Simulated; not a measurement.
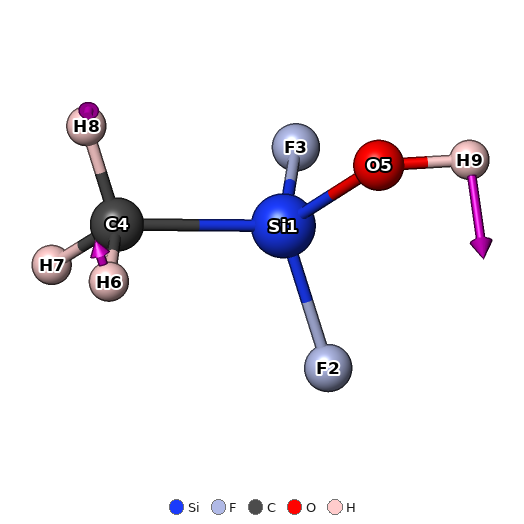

The arrows show one normal mode. Harmonic vibrations computed with RKS PBE0-D4/def2-TZVP at a stationary point of the same level.

At what wavenumber does it lie?

171 cm⁻¹; it is mode 2 of 21 counted from the lowest.

The PBE0-D4/def2-TZVP vibrational analysis behind this (9 atoms in its input) took 37 s of wall time on one NVIDIA H100 GPU, with 4 threads of AMD EPYC 7R13. The host and GPU were shared, and the program was a development build.
